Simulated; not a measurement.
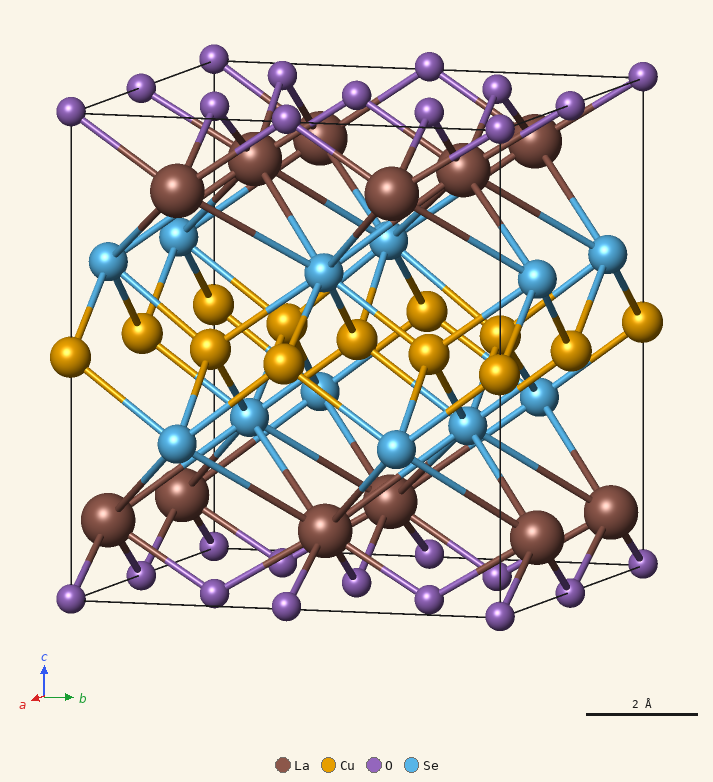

Figure 1. The structure as given in the input (ball-and-stick view of the cell of the calculation, seen slightly off an axis). An atom can appear more than once, as a periodic image.

**LaCuSeO: geometry relaxation (part 1 of 3)**

The run: geometry relaxation of LaCuSeO (32 atoms in the cell). Method and program: DFT PBE, scalar-relativistic, plane waves, PAW, no spin polarisation.

The structure was built on a prototype by a generator; it need not be a known phase. It belongs to a series of runs on one base structure; here: the perfect supercell shaken and relaxed.

### Log
```
Engine: dft, x86_64-unknown-linux-gnu
Pseudopotentials: kind: paw
Pseudopotential: La, paw, valence charge 11, recommended cutoff 420 eV (normal), La.paw
Pseudopotential: Cu, paw, valence charge 19, recommended cutoff 420 eV (normal), Cu.paw
Pseudopotential: O, paw, valence charge 6, recommended cutoff 420 eV (normal), O.paw
Pseudopotential: Se, paw, valence charge 16, recommended cutoff 420 eV (normal), Se.paw
Functional definition: PBE
  parameter kappa = 0.804
  parameter beta = 0.06672455060314922
  exchange = pbe_x(kappa = kappa, mu = beta*pi^2/3)
  correlation = pbe_c(beta = beta)
Crystal: 32 atoms, lattice volume = 587.971 Å³
Basis set: ecut = 420 eV, 11493 PW (Γ), exchange–correlation on 120×120×120 points (8 copies of the dense FFT grid, shifted against one another)
Bands: 250, of which v1, the nominal top of the filled ones, is band 208 counted from 1 (207 counted from 0)
Symmetry: 1 space group operations
Space group: P1 (ITA 1), of the structure as read, at distance tolerance 8.4e-5 Å
k-points: 4 of 8 (time reversal used)
Non-local potential: La, projectors of the file, l = 0: 3, l = 1: 2, l = 2: 2, l = 3: 3
Non-local potential: Cu, projectors of the file, l = 0: 3, l = 1: 2, l = 2: 3, l = 3: 1
Non-local potential: O, projectors of the file, l = 0: 2, l = 1: 2, l = 2: 1
Non-local potential: Se, projectors of the file, l = 0: 2, l = 1: 2, l = 2: 3, l = 3: 1
PAW form: soft (Blöchl's): semilocal exchange-correlation on the pseudo side does not see the compensation charge
PAW one-centre angular grid: La, 590 points (default); XC on 64 Gauss nodes
PAW one-centre angular grid: Cu, 590 points (default); XC on 64 Gauss nodes
PAW one-centre angular grid: O, 110 points (default); XC on 64 Gauss nodes
PAW one-centre angular grid: Se, 590 points (default); XC on 64 Gauss nodes
Initial density: superposition of atomic densities (neutral atoms: chi_scale 0, normalization atom), corrected by the library's trained network
Initial wavefunctions: pseudopotential atomic-orbital guess
Functional: x = pbe(κ = 0.804, μ = 0.2195149727645171), c = pbe(β = 0.06672455060314922)
SCF iter   1: F=—  HF=-151338.329262 eV  |F-HF|=—  |Δ(HF+E_count)|=         —  Δρ=2.58e-3  dr2=3.38e-2  ethr=1.77e-3  ⟨swp⟩=7.0  Hψ=3804  notcnv=0
preconditioner: auto → Resta (q_TF=auto, 2.575 Å⁻¹)  ε∞=7.6  [insulator: Δε(μ)=2.248 eV  Ē_g=9.523 eV  σ=0.020 eV  W_gap=1.00  n_scr=170 (ndim 8)  ℏωp=24.5 eV  f_vac=0.001  D(μ)=0.00/eV (n_scr^D=0)  ε∞_Penn≈7.6]
SCF iter   2: F=—  HF=-151338.334792 eV  |F-HF|=—  |Δ(HF+E_count)|=   5.53e-3  Δρ=2.19e-3  dr2=1.83e-2  ethr=8.12e-6  ⟨swp⟩=3.0  Hψ=2679  notcnv=0  defer=128
SCF iter   3: F=—  HF=-151338.336095 eV  |F-HF|=—  |Δ(HF+E_count)|=   1.30e-3  Δρ=1.56e-3  dr2=1.20e-2  ethr=4.41e-6  ⟨swp⟩=2.0  Hψ=1744  notcnv=0  defer=128
SCF iter   4: F=—  HF=-151338.335223 eV  |F-HF|=—  |Δ(HF+E_count)|=   8.73e-4  Δρ=2.68e-4  dr2=4.36e-4  ethr=2.89e-6  ⟨swp⟩=2.0  Hψ=1273  notcnv=0  defer=128
SCF iter   5: F=—  HF=-151338.335310 eV  |F-HF|=—  |Δ(HF+E_count)|=   8.72e-5  Δρ=1.88e-4  dr2=2.31e-4  ethr=1.05e-7  ⟨swp⟩=2.0  Hψ=1704  notcnv=0  defer=128
SCF iter   6: F=—  HF=-151338.335390 eV  |F-HF|=—  |Δ(HF+E_count)|=   8.05e-5  Δρ=2.23e-4  dr2=2.04e-4  ethr=5.56e-8  ⟨swp⟩=2.0  Hψ=1704  notcnv=0  defer=128
SCF iter   7: F=-151338.335350 eV  HF=-151338.335358 eV  |F-HF|=7.97e-6  |Δ(HF+E_count)|=   3.20e-5  Δρ=6.16e-5  dr2=1.72e-5  ethr=5.41e-9  ⟨swp⟩=10.0  Hψ=5393  notcnv=0
SCF 1 converged in 7 iterations: F = -151338.335350 eV  dr2 = 1.72e-5
  greatest PAW one-centre occupation: 1.000 electrons in one spin orbital (limit 2), on the Cu atom at site 10 (counted from 0), in its partial waves of l = 0
relax step   1: F+E_penalty+E_count = -151338.33535037 eV  Δ(F+E_penalty+E_count) = +0.000e0 eV  max|allowed force component| = 1.322e0 eV/Å  Δτ_max = 0.0000 Å  (7 SCF iters, dr2 threshold 2.25e-5 eV, accepted)
Initial density: handed on by an earlier stage of this run
Initial wavefunctions: those handed on with the density
iter 1 solved again at ethr=2.96e-4 eV; its pass at ethr=3.10e-3 eV (dr2=1.23e0 eV) is discarded
SCF iter   1: F=—  HF=-151338.535416 eV  |F-HF|=—  |Δ(HF+E_count)|=         —  Δρ=1.24e-2  dr2=1.23e0  ethr=2.96e-4  ⟨swp⟩=1.0  Hψ=4083  notcnv=0  defer=54
preconditioner: auto → Resta (q_TF=auto, 2.575 Å⁻¹)  ε∞=7.6  [insulator: Δε(μ)=2.176 eV  Ē_g=9.507 eV  σ=0.020 eV  W_gap=1.00  n_scr=170 (ndim 8)  ℏωp=24.5 eV  f_vac=0.002  D(μ)=0.00/eV (n_scr^D=0)  ε∞_Penn≈7.6]
SCF iter   2: F=—  HF=-151338.315906 eV  |F-HF|=—  |Δ(HF+E_count)|=   2.20e-1  Δρ=5.83e-3  dr2=2.72e-1  ethr=2.96e-4  ⟨swp⟩=3.5  Hψ=1445  notcnv=0  defer=54
SCF iter   3: F=—  HF=-151338.263860 eV  |F-HF|=—  |Δ(HF+E_count)|=   5.20e-2  Δρ=3.65e-3  dr2=9.41e-2  ethr=6.54e-5  ⟨swp⟩=3.0  Hψ=1732  notcnv=0  defer=134
SCF iter   4: F=—  HF=-151338.251882 eV  |F-HF|=—  |Δ(HF+E_count)|=   1.20e-2  Δρ=3.01e-3  dr2=3.76e-2  ethr=2.26e-5  ⟨swp⟩=4.0  Hψ=1770  notcnv=0  defer=134
SCF iter   5: F=—  HF=-151338.244682 eV  |F-HF|=—  |Δ(HF+E_count)|=   7.20e-3  Δρ=7.22e-4  dr2=3.25e-3  ethr=9.03e-6  ⟨swp⟩=2.0  Hψ=1862  notcnv=0  defer=134
SCF iter   6: F=—  HF=-151338.244497 eV  |F-HF|=—  |Δ(HF+E_count)|=   1.86e-4  Δρ=2.74e-4  dr2=4.27e-4  ethr=7.81e-7  ⟨swp⟩=2.0  Hψ=1412  notcnv=0  defer=134
SCF iter   7: F=—  HF=-151338.244489 eV  |F-HF|=—  |Δ(HF+E_count)|=   7.98e-6  Δρ=1.35e-4  dr2=8.69e-5  ethr=2.40e-8  ⟨swp⟩=11.0  Hψ=5395  notcnv=0
SCF iter   8: F=—  HF=-151338.244537 eV  |F-HF|=—  |Δ(HF+E_count)|=   4.89e-5  Δρ=1.90e-4  dr2=1.40e-4  ethr=2.09e-8  ⟨swp⟩=6.0  Hψ=4163  notcnv=0
SCF iter   9: F=-151338.244515 eV  HF=-151338.244513 eV  |F-HF|=1.29e-6  |Δ(HF+E_count)|=   2.41e-5  Δρ=2.78e-5  dr2=4.13e-6  ethr=2.09e-8  ⟨swp⟩=4.0  Hψ=3994  notcnv=0
SCF 2 converged in 9 iterations: F = -151338.244515 eV  dr2 = 4.13e-6
  greatest PAW one-centre occupation: 1.000 electrons in one spin orbital (limit 2), on the Cu atom at site 12 (counted from 0), in its partial waves of l = 0
relax step   2: F+E_penalty+E_count = -151338.24451468 eV  Δ(F+E_penalty+E_count) = +9.084e-2 eV  max|allowed force component| = 1.559e0 eV/Å  Δτ_max = 0.1947 Å  (9 SCF iters, dr2 threshold 1.00e-4 eV, rejected (line search))
SCF iter   1: F=—  HF=-151338.906305 eV  |F-HF|=—  |Δ(HF+E_count)|=         —  Δρ=8.51e-3  dr2=5.65e-1  ethr=1.34e-3  ⟨swp⟩=6.0  Hψ=2258  notcnv=0  defer=120
preconditioner: auto → Resta (q_TF=auto, 2.575 Å⁻¹)  ε∞=7.6  [insulator: Δε(μ)=2.329 eV  Ē_g=9.539 eV  σ=0.020 eV  W_gap=1.00  n_scr=170 (ndim 8)  ℏωp=24.5 eV  f_vac=0.001  D(μ)=0.00/eV (n_scr^D=0)  ε∞_Penn≈7.6]
SCF iter   2: F=—  HF=-151338.806384 eV  |F-HF|=—  |Δ(HF+E_count)|=   9.99e-2  Δρ=3.86e-3  dr2=1.18e-1  ethr=1.36e-4  ⟨swp⟩=3.0  Hψ=1719  notcnv=0  defer=120
SCF iter   3: F=—  HF=-151338.782966 eV  |F-HF|=—  |Δ(HF+E_count)|=   2.34e-2  Δρ=2.11e-3  dr2=3.61e-2  ethr=2.84e-5  ⟨swp⟩=4.0  Hψ=1496  notcnv=0  defer=120
SCF iter   4: F=—  HF=-151338.777895 eV  |F-HF|=—  |Δ(HF+E_count)|=   5.07e-3  Δρ=1.71e-3  dr2=1.23e-2  ethr=8.67e-6  ⟨swp⟩=3.8  Hψ=1766  notcnv=0  defer=120
SCF iter   5: F=—  HF=-151338.775622 eV  |F-HF|=—  |Δ(HF+E_count)|=   2.27e-3  Δρ=4.67e-4  dr2=1.25e-3  ethr=2.95e-6  ⟨swp⟩=2.0  Hψ=1740  notcnv=0  defer=120
SCF iter   6: F=—  HF=-151338.775524 eV  |F-HF|=—  |Δ(HF+E_count)|=   9.76e-5  Δρ=1.25e-4  dr2=9.81e-5  ethr=3.01e-7  ⟨swp⟩=2.0  Hψ=1390  notcnv=0  defer=120
SCF iter   7: F=—  HF=-151338.775538 eV  |F-HF|=—  |Δ(HF+E_count)|=   1.41e-5  Δρ=1.97e-4  dr2=1.50e-4  ethr=2.36e-8  ⟨swp⟩=2.0  Hψ=1832  notcnv=0  defer=120
SCF iter   8: F=—  HF=-151338.775515 eV  |F-HF|=—  |Δ(HF+E_count)|=   2.34e-5  Δρ=5.38e-5  dr2=1.21e-5  ethr=2.36e-8  ⟨swp⟩=2.0  Hψ=1700  notcnv=0  defer=120
SCF iter   9: F=—  HF=-151338.775515 eV  |F-HF|=—  |Δ(HF+E_count)|=   3.73e-7  Δρ=1.83e-5  dr2=1.65e-6  ethr=2.91e-9  ⟨swp⟩=2.0  Hψ=1696  notcnv=0  defer=120
SCF iter  10: F=—  HF=-151338.775515 eV  |F-HF|=—  |Δ(HF+E_count)|=   3.73e-7  Δρ=1.37e-5  dr2=7.78e-7  ethr=3.97e-10  ⟨swp⟩=2.0  Hψ=1712  notcnv=0  defer=120
SCF iter  11: F=—  HF=-151338.775515 eV  |F-HF|=—  |Δ(HF+E_count)|=   2.25e-8  Δρ=7.93e-6  dr2=2.72e-7  ethr=1.87e-10  ⟨swp⟩=2.0  Hψ=1712  notcnv=0  defer=120
SCF iter  12: F=-151338.775515 eV  HF=-151338.775515 eV  |F-HF|=1.63e-8  |Δ(HF+E_count)|=   3.25e-8  Δρ=3.05e-6  dr2=4.67e-8  ethr=2.40e-11  ⟨swp⟩=12.5  Hψ=4981  notcnv=0
SCF 3 converged in 12 iterations: F = -151338.775515 eV  dr2 = 4.67e-8
  greatest PAW one-centre occupation: 1.000 electrons in one spin orbital (limit 2), on the Cu atom at site 14 (counted from 0), in its partial waves of l = 0
relax step   3: F+E_penalty+E_count = -151338.77551503 eV  Δ(F+E_penalty+E_count) = -4.402e-1 eV  max|allowed force component| = 2.657e-1 eV/Å  Δτ_max = 0.0974 Å  (12 SCF iters, accepted)
SCF iter   1: F=—  HF=-151338.804094 eV  |F-HF|=—  |Δ(HF+E_count)|=         —  Δρ=1.89e-3  dr2=1.54e-2  ethr=1.20e-4  ⟨swp⟩=4.0  Hψ=1874  notcnv=0  defer=120
preconditioner: auto → Resta (q_TF=auto, 2.575 Å⁻¹)  ε∞=7.6  [insulator: Δε(μ)=2.360 eV  Ē_g=9.537 eV  σ=0.020 eV  W_gap=1.00  n_scr=170 (ndim 8)  ℏωp=24.5 eV  f_vac=0.001  D(μ)=0.00/eV (n_scr^D=0)  ε∞_Penn≈7.6]
SCF iter   2: F=—  HF=-151338.801489 eV  |F-HF|=—  |Δ(HF+E_count)|=   2.60e-3  Δρ=1.01e-3  dr2=4.84e-3  ethr=3.71e-6  ⟨swp⟩=2.0  Hψ=1467  notcnv=0  defer=120
SCF iter   3: F=—  HF=-151338.801580 eV  |F-HF|=—  |Δ(HF+E_count)|=   9.16e-5  Δρ=1.19e-3  dr2=5.60e-3  ethr=1.16e-6  ⟨swp⟩=2.0  Hψ=1760  notcnv=0  defer=120
SCF iter   4: F=—  HF=-151338.800389 eV  |F-HF|=—  |Δ(HF+E_count)|=   1.19e-3  Δρ=2.56e-4  dr2=3.46e-4  ethr=1.16e-6  ⟨swp⟩=2.0  Hψ=1724  notcnv=0  defer=120
SCF iter   5: F=—  HF=-151338.800269 eV  |F-HF|=—  |Δ(HF+E_count)|=   1.20e-4  Δρ=9.70e-5  dr2=6.03e-5  ethr=8.31e-8  ⟨swp⟩=2.0  Hψ=1190  notcnv=0  defer=120
SCF iter   6: F=—  HF=-151338.800273 eV  |F-HF|=—  |Δ(HF+E_count)|=   3.87e-6  Δρ=9.24e-5  dr2=3.36e-5  ethr=1.45e-8  ⟨swp⟩=2.0  Hψ=1712  notcnv=0  defer=120
SCF iter   7: F=-151338.800267 eV  HF=-151338.800266 eV  |F-HF|=4.26e-7  |Δ(HF+E_count)|=   6.33e-6  Δρ=2.22e-5  dr2=2.64e-6  ethr=1.06e-9  ⟨swp⟩=11.0  Hψ=4938  notcnv=0
SCF 4 converged in 7 iterations: F = -151338.800267 eV  dr2 = 2.64e-6
relax step   4: F+E_penalty+E_count = -151338.80026679 eV  Δ(F+E_penalty+E_count) = -2.475e-2 eV  max|allowed force component| = 8.020e-3 eV/Å  Δτ_max = 0.0357 Å  (7 SCF iters, dr2 threshold 4.41e-6 eV, accepted)
iter 1 solved again at ethr=6.34e-10 eV; its pass at ethr=3.10e-3 eV (dr2=2.64e-6 eV) is discarded
SCF iter   1: F=—  HF=-151338.800666 eV  |F-HF|=—  |Δ(HF+E_count)|=         —  Δρ=2.22e-5  dr2=2.64e-6  ethr=6.34e-10  ⟨swp⟩=1.0  Hψ=2336  notcnv=0
preconditioner: auto → Resta (q_TF=auto, 2.575 Å⁻¹)  ε∞=7.6  [insulator: Δε(μ)=2.360 eV  Ē_g=9.535 eV  σ=0.020 eV  W_gap=1.00  n_scr=170 (ndim 8)  ℏωp=24.5 eV  f_vac=0.001  D(μ)=0.00/eV (n_scr^D=0)  ε∞_Penn≈7.6]
SCF iter   2: F=—  HF=-151338.800267 eV  |F-HF|=—  |Δ(HF+E_count)|=   3.99e-4  Δρ=1.93e-5  dr2=1.92e-6  ethr=6.34e-10  ⟨swp⟩=2.0  Hψ=1684  notcnv=0
SCF iter   3: F=—  HF=-151338.800268 eV  |F-HF|=—  |Δ(HF+E_count)|=   4.11e-7  Δρ=1.68e-5  dr2=1.38e-6  ethr=4.61e-10  ⟨swp⟩=2.0  Hψ=1688  notcnv=0
SCF iter   4: F=-151338.800268 eV  HF=-151338.800268 eV  |F-HF|=1.73e-8  |Δ(HF+E_count)|=   1.30e-7  Δρ=3.06e-6  dr2=7.73e-8  ethr=2.40e-11  ⟨swp⟩=5.0  Hψ=4329  notcnv=0
SCF 5 converged in 4 iterations: F = -151338.800268 eV  dr2 = 7.73e-8
relax step   5: F+E_penalty+E_count = -151338.80026782 eV  Δ(F+E_penalty+E_count) = -1.035e-6 eV  max|allowed force component| = 8.016e-3 eV/Å  Δτ_max = 0.0000 Å  (4 SCF iters, accepted)
```

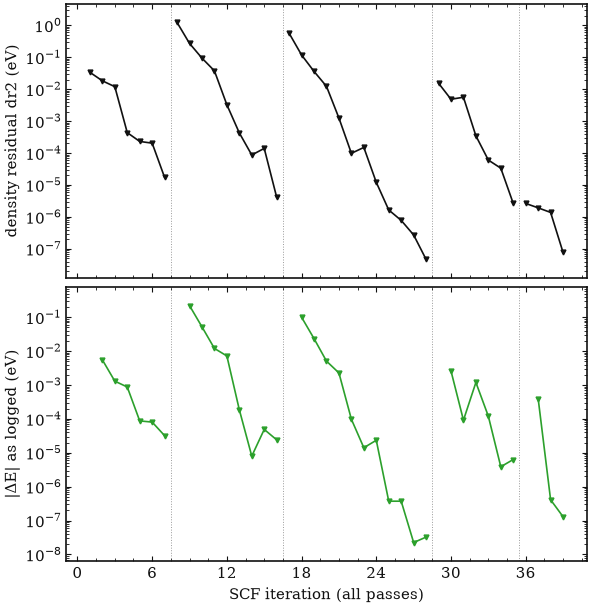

Figure 2. Convergence of the self-consistent field: density residual dr2 and size of the energy change against the SCF iteration. The dotted lines part the SCF passes of the relaxation: geometry steps, rejected trials and re-solves on a re-selected basis. The 5 passes take 4 to 12 iterations each, 39 in all.

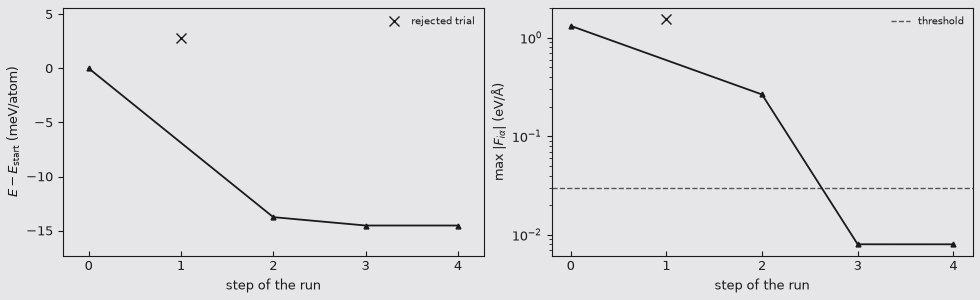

Figure 3. Progress of the relaxation, step by step (the first geometry is step 0 here and step 1 in the log).

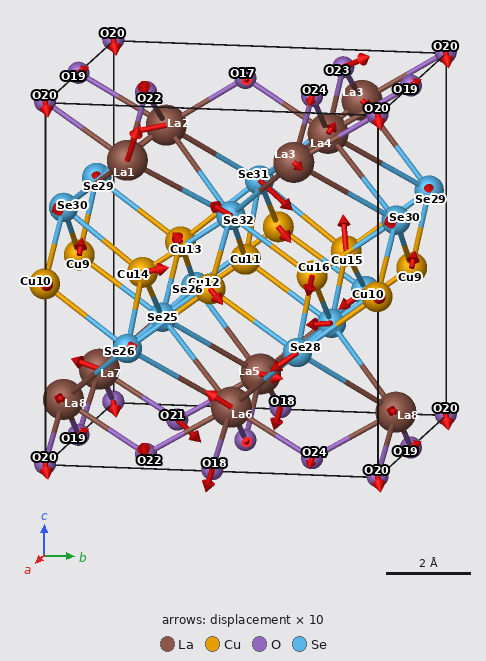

Figure 4. The starting structure with the displacements as red arrows, magnified 10 times (ball-and-stick view of the cell of the calculation, seen slightly off an axis). The largest moves, 0.11 Å, are those of La1 and Se31. By element the largest moves are Se 0.11 Å, La 0.11 Å, O 0.10 Å, Cu 0.09 Å. The lattice vectors keep their values. Distances before and after: Cu15–Se31 2.692 → 2.522 Å, La2–Se31 3.189 → 3.348 Å, La7–O21 2.232 → 2.383 Å, La1–Se30 3.201 → 3.347 Å. Among the angles that change: Se27–Cu15–Se28 112.3° → 107.8°, La2–O22–La6 101.6° → 105.6°, La1–O18–La3 113.8° → 117.5°. The space group (tolerance 0.01 Å) goes from P1 (No. 1) to P4/nmm (No. 129). After 4 geometry steps the energy has fallen by 14.5 meV per atom. Largest force component: 1.3 eV/Å at the start, 0.008 eV/Å at the end. The line search rejected the trial step at point 1 (counted from 0) and went back. (Atoms are counted from 1 in the order of the input.)

```
SCF converged after 4 iterations
Free energy (F): -151338.800268 eV
Harris-Foulkes:  -151338.800268 eV  (|F-HF|=1.73e-8)
Internal energy: -151338.800268 eV  (E = F + TS)
E sigma→0 (E₀):  -151338.800268 eV
Fermi energy:    12.763324 eV
--- Per-component energies (eV) ---
  E_band       = -6258.839440
  E_kinetic    = 6301.079063
  E_local      = -77735.342392  (includes V_loc(G=0)·N_el)
  E_nonlocal   = -406.290648
  E_hartree    = 36015.130807
  E_xc         = -3257.086684
  E_vxc        = -3646.770062  (∫ρ·V_xc dr)
  E_paw        = -73270.271282  (= ΣΔE_a)
  E_vpaw       = -2801.803265  (= ΣTr[D̂ρ^β])
  E_aug_tail   = 0.016716  (compensation charges beyond the density's cutoff)
  E_ewald      = -38986.035847
  E_smearing   = -0.000000  (= −TS)
  E_closure    = -0.000000  (closes the sum)
  Σ components = -151338.800268   (vs F -151338.800268, Δ=0.00e0)
--- Forces (eV/Å), atoms counted from 1 ---
  atom   1  La    -0.00054620     0.00029124    -0.00065180
  atom   2  La     0.00162213    -0.00095519     0.00264257
  atom   3  La     0.00005233    -0.00153284     0.00272237
  atom   4  La    -0.00149489     0.00057375     0.00150790
  atom   5  La    -0.00193991     0.00100968    -0.00201126
  atom   6  La     0.00084082     0.00079500    -0.00293400
  atom   7  La     0.00090538     0.00081349    -0.00154009
  atom   8  La     0.00081689     0.00012912    -0.00199203
  atom   9  Cu     0.00101880     0.00064440    -0.00206244
  atom  10  Cu    -0.00479940    -0.00198396    -0.00037821
  atom  11  Cu     0.00130863    -0.00396287     0.00078968
  atom  12  Cu    -0.00486835    -0.00250173     0.00057516
  atom  13  Cu     0.00104243    -0.00154412    -0.00090605
  atom  14  Cu    -0.00801267    -0.00034926    -0.00028967
  atom  15  Cu    -0.00012458     0.00157370    -0.00073855
  atom  16  Cu    -0.00192207     0.00149682     0.00256411
  atom  17  O      0.00111959    -0.00082311     0.00089092
  atom  18  O      0.00178221    -0.00078674     0.00182789
  atom  19  O     -0.00024440     0.00124653    -0.00006740
  atom  20  O     -0.00043927    -0.00074105     0.00092876
  atom  21  O     -0.00012914     0.00043037    -0.00023285
  atom  22  O      0.00186090     0.00079467     0.00107960
  atom  23  O     -0.00018192    -0.00016493    -0.00073911
  atom  24  O      0.00067172     0.00069578    -0.00020410
  atom  25  Se     0.00074666     0.00066843    -0.00708775
  atom  26  Se     0.00078840    -0.00001026    -0.00702890
  atom  27  Se     0.00195112     0.00076309    -0.00592468
  atom  28  Se     0.00267417    -0.00061024    -0.00492767
  atom  29  Se     0.00093032    -0.00008570     0.00440317
  atom  30  Se     0.00311417     0.00110805     0.00687451
  atom  31  Se    -0.00066828     0.00116788     0.00729517
  atom  32  Se     0.00222363     0.00183125     0.00555162
  max |Σ_I F_I| component: 9.92e-5 eV/Å
--- Band table (eV) ---
```

The PBE relaxation behind this (32 atoms in its input) took 53 s on 8 threads of Intel Xeon 6975P-C (Granite Rapids), with a peak memory of 3.1 GiB. Launch command: `dft run input.yaml --threads 8 --pin off --max-ram 14336MiB --backend cpu --events-out ev --progress --plain --runs-dir out`. The host was shared, and the program was a development build.
